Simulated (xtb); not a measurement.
# Energy and gradient calculation, with input and output: CH6ClO2Si2

System: CH6ClO2Si2, multiplicity 2.
Method: GFN0-xTB (xtb 6.7.1).

The geometry comes from this level: GFN2-xTB.

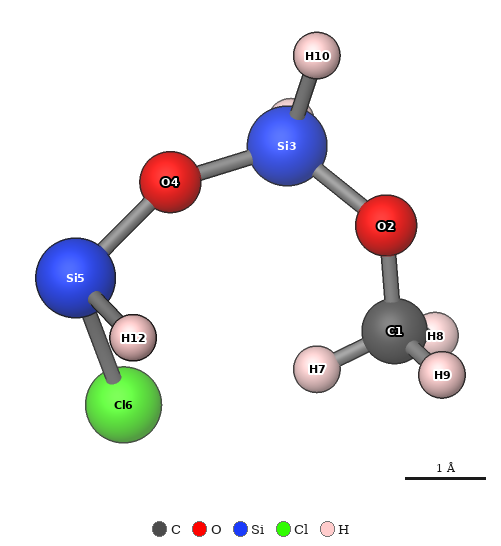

Fig. 1: The structure as given in the input (ball-and-stick view, seen at a tilt; atoms are numbered from 1 in the order of the input).

### Input file (in.coord)
```
$coord angs
    -0.0890800    -1.3211100     1.0036300  C
     0.5199100    -1.3116100    -0.2467300  O
     0.1598500    -0.2570200    -1.4474000  Si
     0.2732800     1.2859500    -1.1457000  O
     0.1899300     2.6273900    -0.0901900  Si
    -1.5260000     2.0050600     1.3202400  Cl
    -0.3789100    -0.3207500     1.3275300  H
    -0.9907100    -1.9451000     0.9841400  H
     0.6136300    -1.7416800     1.7301400  H
     1.2192700    -0.6365100    -2.3835100  H
    -1.1938200    -0.5354800    -1.9514200  H
     1.2026400     2.1508600     0.8992700  H
$end
```

### File .CHRG
```
0
```

### File .UHF
```
1
```

Run on 1 thread of Intel Xeon @ 2.50GHz (Skylake/Cascade Lake), 128 GiB of memory available, shared host.

Launch command:
```bash
xtb in.coord --grad --gfn 0 --json -P 1 > run.log 2> xtb.err
```

### What the program printed
```
* xtb version 6.7.1
   ID    Z sym.   atoms
    1    6 C      1
    2    8 O      2, 4
    3   14 Si     3, 5
    4   17 Cl     6
    5    1 H      7-12

           -------------------------------------------------
          |                Calculation Setup                |
           -------------------------------------------------

          program call               : xtb in.coord --grad --gfn 0 --json -P 1
          coordinate file            : in.coord
          omp threads                :                     1

           -------------------------------------------------
          |                 G F N 0 - x T B                 |
           -------------------------------------------------

      * Hamiltonian:
        H0-scaling (s, p, d)           2.000000    2.486800    2.270000
        zeta-weighting                 1.000000
      * Dispersion:
        s8                             2.850000
        a1                             0.800000
        a2                             4.600000
        s9                             0.000000
      * Repulsion:
        kExp                           1.500000
        rExp                           1.000000
      * Coulomb:
        alpha                          0.000000
        third order                    atomic
        anisotropic                    false
      * Polar bond correction:
        rad-shift                      0.053700
        strength                      -0.012900
        en-exp                         3.484700
        en-scale                       0.509700

          ...................................................
          :                      SETUP                      :
          :.................................................:
          :  # basis functions                  54          :
          :  # atomic orbitals                  51          :
          :  # shells                           27          :
          :  # electrons                        37          :
          :  electronic temp.          300.0000000     K    :
          :  accuracy                    1.0000000          :
          :  -> integral cutoff          0.2500000E+02      :
          :  -> integral neglect         0.1000000E-07      :
          ...................................................
  Checking positiv definite overlap ...  done.

         #    Occupation            Energy/Eh            Energy/eV
      -------------------------------------------------------------
         1        2.0000           -0.9716072             -26.4388
       ...           ...                  ...                  ...
        13        2.0000           -0.4552995             -12.3893
        14        2.0000           -0.4545210             -12.3681
        15        2.0000           -0.4461718             -12.1410
        16        2.0000           -0.4375806             -11.9072
        17        2.0000           -0.4274968             -11.6328
        18        2.0000           -0.4198554             -11.4248
        19        1.0000           -0.3413998              -9.2900 (HOMO)
        20                         -0.2692949              -7.3279 (LUMO)
        21                         -0.2441094              -6.6426
        22                         -0.2055686              -5.5938
        23                         -0.1886954              -5.1347
        24                         -0.1665246              -4.5314
       ...                                ...                  ...
        51                          0.8446137              22.9831
      -------------------------------------------------------------
                  HL-Gap            0.0721049 Eh            1.9621 eV
             Fermi-level            0.0000000 Eh            0.0000 eV

 EHT (total)                   0 d,  0 h,  0 min,  0.006 sec
 EHT setup                      ...        0 min,  0.000 sec (  1.686%)
 Coordination number            ...        0 min,  0.000 sec (  0.726%)
 EEQ model density              ...        0 min,  0.000 sec (  0.840%)
 D4 Dispersion                  ...        0 min,  0.000 sec (  2.654%)
 Integral evaluation            ...        0 min,  0.002 sec ( 31.998%)
 Cholesky factorization         ...        0 min,  0.000 sec (  1.007%)
 Zeroth order Hamiltonian       ...        0 min,  0.001 sec ( 10.915%)
 Gradient calculation           ...        0 min,  0.003 sec ( 46.674%)

         :::::::::::::::::::::::::::::::::::::::::::::::::::::
         ::                     SUMMARY                     ::
         :::::::::::::::::::::::::::::::::::::::::::::::::::::
         :: total energy             -19.867535118654 Eh    ::
         :: gradient norm              0.078609279044 Eh/a0 ::
         :: HOMO-LUMO gap              1.962074480612 eV    ::
         ::.................................................::
         :: H0 energy                -19.809769811829 Eh    ::
         :: repulsion energy           0.135403668946 Eh    ::
         :: electrostat energy        -0.176785249634 Eh    ::
         :: -> Gsolv                   0.000000000000 Eh    ::
         ::    -> Gsasa                0.000000000000 Eh    ::
         ::    -> Gshift               0.000000000000 Eh    ::
         :: dispersion energy         -0.004274247636 Eh    ::
         :: short-range corr.         -0.012109478502 Eh    ::
         :: add. restraining           0.000000000000 Eh    ::
         :: total charge               0.000000000000 e     ::
         :::::::::::::::::::::::::::::::::::::::::::::::::::::

           -------------------------------------------------
          |                Property Printout                |
           -------------------------------------------------

    * Orbital Energies and Occupations

         #    Occupation            Energy/Eh            Energy/eV
      -------------------------------------------------------------
         1        2.0000           -0.9716072             -26.4388
       ...           ...                  ...                  ...
         7        2.0000           -0.5412118             -14.7271
         8        2.0000           -0.5370191             -14.6130
         9        2.0000           -0.5084819             -13.8365
        10        2.0000           -0.4814139             -13.0999
        11        2.0000           -0.4739284             -12.8962
        12        2.0000           -0.4635726             -12.6145
        13        2.0000           -0.4552995             -12.3893
        14        2.0000           -0.4545210             -12.3681
        15        2.0000           -0.4461718             -12.1410
        16        2.0000           -0.4375806             -11.9072
        17        2.0000           -0.4274968             -11.6328
        18        2.0000           -0.4198554             -11.4248
        19        1.0000           -0.3413998              -9.2900 (HOMO)
        20                         -0.2692949              -7.3279 (LUMO)
        21                         -0.2441094              -6.6426
        22                         -0.2055686              -5.5938
        23                         -0.1886954              -5.1347
        24                         -0.1665246              -4.5314
        25                         -0.1454668              -3.9584
        26                         -0.1095239              -2.9803
        27                         -0.1040026              -2.8301
        28                         -0.0933643              -2.5406
        29                         -0.0915654              -2.4916
        30                         -0.0860704              -2.3421
       ...                                ...                  ...
        51                          0.8446137              22.9831
      -------------------------------------------------------------
                  HL-Gap            0.0721049 Eh            1.9621 eV
             Fermi-level            0.0000000 Eh            0.0000 eV

     #   Z          covCN         q      C6AA      α(0)
     1   6 C        3.707    -0.012    23.407     6.996
     2   8 O        1.621    -0.498    22.686     6.442
     3  14 Si       3.513     0.746   131.587    21.392
     4   8 O        1.537    -0.666    26.697     6.983
     5  14 Si       2.490     0.600   195.342    29.875
     6  17 Cl       0.760    -0.302   106.586    15.780
     7   1 H        0.924     0.104     1.746     2.066
     8   1 H        0.924     0.087     1.908     2.160
     9   1 H        0.924     0.100     1.788     2.091
    10   1 H        0.918    -0.048     4.035     3.142
    11   1 H        0.916    -0.064     4.450     3.299
    12   1 H        0.908    -0.049     4.066     3.154

 Mol. C6AA /au·bohr⁶  :       3599.286040
 Mol. C8AA /au·bohr⁸  :     146974.989499
 Mol. α(0) /au        :        103.380365

Wiberg/Mayer (AO) data.
largest (>0.10) Wiberg bond orders for each atom

 ---------------------------------------------------------------------------
     #   Z sym  total        # sym  WBO       # sym  WBO       # sym  WBO
 ---------------------------------------------------------------------------
     1   6 C    3.949 --     2 O    0.989     9 H    0.978     8 H    0.978
                             7 H    0.964
     2   8 O    2.192 --     3 Si   1.099     1 C    0.989
     3  14 Si   4.165 --     4 O    1.193     2 O    1.099    11 H    0.886
                            10 H    0.879
     4   8 O    2.332 --     3 Si   1.193     5 Si   1.037
     5  14 Si   2.823 --     4 O    1.037    12 H    0.924     6 Cl   0.776
     6  17 Cl   0.866 --     5 Si   0.776
     7   1 H    1.004 --     1 C    0.964
     8   1 H    0.997 --     1 C    0.978
     9   1 H    1.004 --     1 C    0.978
    10   1 H    0.916 --     3 Si   0.879
    11   1 H    0.921 --     3 Si   0.886
    12   1 H    0.984 --     5 Si   0.924
 ---------------------------------------------------------------------------

Topologies differ in total number of bonds
Writing topology from bond orders to xtbtopo.mol

 dipole moment from electron density (au)
     X       Y       Z
   0.7084   2.0245  -0.6085  total (Debye):    5.667

           -------------------------------------------------
          | TOTAL ENERGY              -19.867535118654 Eh   |
          | GRADIENT NORM               0.078609279044 Eh/α |
          | HOMO-LUMO GAP               1.962074480612 eV   |
           -------------------------------------------------

------------------------------------------------------------------------
------------------------------------------------------------------------
 total:
 *  cpu-time:     0 d,  0 h,  0 min,  0.019 sec
 * ratio c/w:     1.000 speedup
 SCF:
 *  cpu-time:     0 d,  0 h,  0 min,  0.006 sec
 * ratio c/w:     1.000 speedup
```

### Standard error
```
normal termination of xtb
```

### Key numbers

| quantity | value |
| --- | --- |
| outcome | converged |
| electrons treated | 37 |
| total energy | −19.867535 hartree |
| dispersion energy | −0.004274 hartree |
| basis functions | 54 |
| largest force | 2.581 eV/Å |
| dipole moment | 5.67 D |
| peak memory | 0.071 GiB |
